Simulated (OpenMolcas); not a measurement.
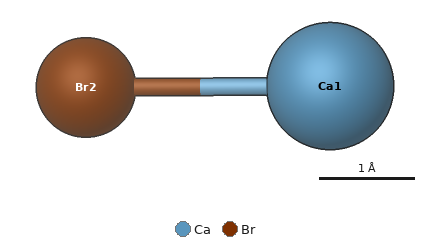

Fig. 1: The structure as given in the input (ball-and-stick view, seen on its broad side; atoms are numbered from 1 in the order of the input). Sticks mark near contacts.

## Excited-state calculation, with input and output: CaBr (part 1 of 3)

The run: excited-state calculation of CaBr, multiplicity 2. Method and program: CASPT2/def2-TZVP (OpenMolcas 26.06).

The geometry comes from this level: PBE0-D4/def2-TZVP.

Input file
```
&GATEWAY
 Coord
 2
 angstrom
 Ca       0.000000       0.000000       0.018570
 Br       0.000000       0.000000       2.614140
 Basis
 def2-TZVP
 Group
 NoSym
 RICD

&SEWARD

&RASSCF
 FileOrb
 $CurrDir/step2.RasOrb
 Spin
 2
 Nactel
 7 0 0
 Inactive
 24
 Ras2
 6
 CIRoot
 3 3 1
 OrbListing
 Nothing
 OrbAppear
 Compact

&CASPT2
 Multistate
 all
 Sig2
 0.5

&RASSI
 NrOfJobIphs
 1 all
 IphNames
 JOBMIX
 EJob
```

Machine: 1 thread of Intel Xeon @ 2.50GHz (Skylake/Cascade Lake), 176 GiB of memory available, shared host.

Run as:
```bash
export MOLCAS_MEM=1860
pymolcas step9.inp > step9.log
```

The program's output
```
--- Start Module: gateway ---

                                              &GATEWAY

                       available to each process: 1.9 GB of memory, 1 thread

++    Symmetry information:
      ---------------------

                    Character Table for C1

                             E
                    a        1  x, y, xy, Rz, z, xz, Ry, yz, Rx, I
--

++    Basis set information:
      ----------------------

      Basis set label: CA.DEF2-TZVP.........

      Electronic valence basis set:
      ------------------
      Associated Effective Charge  20.000000 au
      Associated Actual Charge     20.000000 au
      Nuclear Model: Point charge

      Shell  nPrim  nBasis  Cartesian Spherical Contaminant
         s      17       6        X
         p      12       5        X
         d       4       3                 X

      Basis set label: BR.DEF2-TZVP.........

      Electronic valence basis set:
      ------------------
      Associated Effective Charge  35.000000 au
      Associated Actual Charge     35.000000 au
      Nuclear Model: Point charge

      Shell  nPrim  nBasis  Cartesian Spherical Contaminant
         s      17       6        X
         p      13       5        X
         d       8       4                 X
         f       1       1                 X
--

++    Molecular structure info:
      -------------------------

                    ************************************************
                    **** Cartesian Coordinates / bohr, angstrom ****
                    ************************************************

     Center  Label                x              y              z                     x              y              z
        1      CA1              0.000000       0.000000       0.035092              0.000000       0.000000       0.018570
        2      BR2              0.000000       0.000000       4.940009              0.000000       0.000000       2.614140
--

            Nuclear Potential Energy            142.71395007 au

--- Stop Module: gateway /rc=_RC_ALL_IS_WELL_ ---
--- Module gateway spent 2 seconds ---

--- Start Module: seward ---

                                              &SEWARD

                       available to each process: 1.9 GB of memory, 1 thread

               SEWARD will generate:
                  Multipole Moment integrals up to order  2
                  Kinetic Energy integrals
                  Nuclear Attraction integrals (point charge)
                  One-Electron Hamiltonian integrals
                  Velocity integrals
                  Orbital angular momentum around (  0.0000   0.0000   3.2912 )
                  Velocity quadrupole around (  0.0000   0.0000   3.2912 )
                  RI decomposed two-electron repulsion integrals stored Cholesky style
                   - acCD auxiliary basis
                   - CD Threshold:   1.00E-04

                   Integrals are discarded if absolute value <: 1.00E-14
                   Integral cutoff threshold is set to       <: 1.00E-16

            Nuclear Potential Energy            142.71395007 au

      Basis set specifications :
      Symmetry species         a
      Basis functions           84

--- Stop Module: seward /rc=_RC_ALL_IS_WELL_ ---
--- Module seward spent 2 seconds ---

--- Start Module: rasscf ---

                                              &RASSCF

                       available to each process: 1.9 GB of memory, 1 thread

      Header of the ONEINT file:
      --------------------------

      OrdInt status: non-squared

      Cartesian coordinates in angstrom:
      -----------------------------------------------------
      No.  Label        X            Y            Z
      -----------------------------------------------------
       1   CA1        0.00000000   0.00000000   0.01857000
       2   BR2        0.00000000   0.00000000   2.61414000
      -----------------------------------------------------
      Nuclear repulsion energy =  142.71395007

++    Wave function specifications:
      -----------------------------

      Number of closed shell electrons          48
      Number of electrons in active shells       7
      Max number of holes in RAS1 space          0
      Max nr of electrons in RAS3 space          0
      Number of inactive orbitals               24
      Number of active orbitals                  6
      Number of secondary orbitals              54
      Spin quantum number                      0.5
      State symmetry                             1
--

++    Orbital specifications:
      -----------------------

      Symmetry species                           1
                                                 a
      Frozen orbitals                            0
      Inactive orbitals                         24
      Active orbitals                            6
      RAS1 orbitals                              0
      RAS2 orbitals                              6
      RAS3 orbitals                              0
      Secondary orbitals                        54
      Deleted orbitals                           0
      Number of basis functions                 84
--

++    CI expansion specifications:
      ----------------------------

      Number of CSFs                           210
      Number of determinants                   300
      Number of root(s) required                 3
      Root chosen for geometry opt.              3
      CI roots used                              1     2     3
      weights                                0.333 0.333 0.333
      highest root included in the CI            3
      max. size of the explicit Hamiltonian    200
--

++    Optimization specifications:
      ----------------------------

      RASSCF algorithm: LK RI/DF
      Maximum number of macro iterations       200
      Maximum number of SX iterations          100
      Threshold for RASSCF energy            1.000E-08
      Threshold for max MO rotation          1.000E-01
      Threshold for max BLB element          1.000E-04
      Level shift parameter                  5.000E-01
      Make Quasi-Newton update
--

      The MO-coefficients are taken from the file:
      step2.RasOrb
      Title: RASSCF average (pseudo-natural) orbitals

      Total molecular charge    0.00

      ************************************************************************************************************************
      *                                            Wave function control section                                             *
      ************************************************************************************************************************

                                         RASSCF iterations: Energy and convergence statistics
                                         ----------------------------------------------------

          iter iter root      energy       change     param      element    value   shift minimum  type update hh:mm:ss
 Nr of preliminary CI iterations:   1
      Total energies have been shifted. Add                -3000.00 au
        1   1    5    0  -249.21399436    0.00E+00   1.82E-04   23  52 1 -5.57E-06   0.45   0.00    SX    NO    0:00:00
        2   1    5    0  -249.21399437   -4.32E-10   1.30E-04   23  52 1 -2.35E-06   0.45   0.00    SX    NO    0:00:00
        3   1    4    0  -249.21399437   -1.51E-10   9.30E-05   28  31 1  1.44E-06   0.45   0.00    SX    NO    0:00:00
        4   3    4    0  -249.21399437   -2.46E-09   7.16E-05   28  31 1  1.27E-06   0.45   0.00    SX    NO    0:00:00
      Convergence after  4 iterations
        5   1    4    0  -249.21399437   -7.00E-11   7.16E-05   28  31 1  1.09E-06   0.45   0.00    SX    NO    0:00:00

      ************************************************************************************************************************
                                                      Wave function printout:
                       occupation of active orbitals, and spin coupling of open shells (u,d: Spin up or down)
      ************************************************************************************************************************

      Note: transformation to natural orbitals
      has been made, which may change the order of the CSFs.

      printout of CI-coefficients larger than  0.05 for root  1
      energy=   -3249.263856
      conf/sym  111111     Coeff  Weight
             1  222u00  -0.99971 0.99941

      printout of CI-coefficients larger than  0.05 for root  2
      energy=   -3249.189063
      conf/sym  111111     Coeff  Weight
             2  2220u0  -0.63394 0.40188
             3  22200u   0.77303 0.59758

      printout of CI-coefficients larger than  0.05 for root  3
      energy=   -3249.189063
      conf/sym  111111     Coeff  Weight
             2  2220u0  -0.77303 0.59758
             3  22200u  -0.63394 0.40188

      Natural orbitals and occupation numbers for root  1
      sym 1:   1.999680   1.999821   1.999821   0.999731   0.000474   0.000474

      Natural orbitals and occupation numbers for root  2
      sym 1:   1.999540   1.999908   1.999906   0.000562   0.000109   0.999976

      Natural orbitals and occupation numbers for root  3
      sym 1:   1.999540   1.999906   1.999908   0.000562   0.999976   0.000109

      ************************************************************************************************************************
      *                                                    Final results                                                     *
      ************************************************************************************************************************

++    Final optimization conditions:
      ------------------------------

      Average CI energy                           -3249.21399437
      RASSCF energy for state  3                  -3249.18906348
      Super-CI energy                                -0.00000000
      RASSCF energy change                            0.00000000
      Max change in MO coefficients              -6.445E-05
      Max non-diagonal density matrix element     7.161E-05
      Maximum BLB matrix element                  1.088E-06
      (orbital pair  28,  31 in symmetry   1)
      Norm of electronic gradient            2.089E-02
--

      Final state energy(ies):
      ------------------------

::    RASSCF root number  1 Total energy:  -3249.26385614
::    RASSCF root number  2 Total energy:  -3249.18906348
::    RASSCF root number  3 Total energy:  -3249.18906348
      Von Neumann Entropy (Root   1) =  0.50625

      Mulliken population analysis for root number:  1
      -----------------------------------------------

++    Molecular charges:
      ------------------

      Mulliken charges per centre
      ---------------------------

                CA1     BR2
      Total   19.3253 35.6747

      N-E      0.6747 -0.6747

      Total electronic charge=   55.000000

      Total            charge=   -0.000000
--

      Expectation values of various properties for root number:  1
      -----------------------------------------------------------

++    Molecular properties:
      ---------------------

      Charge (e):
                      =   -0.0000
      Dipole Moment (debye):
      Origin of the operator (angstrom)=    0.0000    0.0000    1.7416
                   X= -1.6066E-07               Y=  2.3517E-07               Z= -3.8873E+00           Total=  3.8873E+00
      Quadrupole Moment (debye*angstrom):
      Origin of the operator (angstrom)=    0.0000    0.0000    1.7416
                  XX= -3.7939E+01              XY= -3.0150E-10              XZ= -1.1694E-06              YY= -3.7939E+01
                  YZ=  1.7275E-06              ZZ= -4.3317E+01
      In traceless form (debye*angstrom)
                  XX=  2.6888E+00              XY= -4.5224E-10              XZ= -1.7541E-06              YY=  2.6888E+00
                  YZ=  2.5912E-06              ZZ= -5.3777E+00
--

      Mulliken spin population analysis for root number:  1
      ---------------------------------------------------

++    Molecular charges:
      ------------------

      Mulliken spin population per centre
      ---------------------------

                CA1     BR2
      Total    0.9946  0.0054

      Total electronic spin=    1.000000
--

      Von Neumann Entropy (Root   2) =  0.50456

      Mulliken population analysis for root number:  2
      -----------------------------------------------

++    Molecular charges:
      ------------------

      Mulliken charges per centre
      ---------------------------

                CA1     BR2
      Total   19.3329 35.6671

      N-E      0.6671 -0.6671

      Total electronic charge=   55.000000

      Total            charge=   -0.000000
--

      Expectation values of various properties for root number:  2
      -----------------------------------------------------------

++    Molecular properties:
      ---------------------
```

Run time: the OpenMolcas run behind this (2 atoms in its input) needed 14 s (wall time) on one thread of Intel Xeon Platinum 8259CL (Skylake/Cascade Lake). The machine was shared with other jobs.
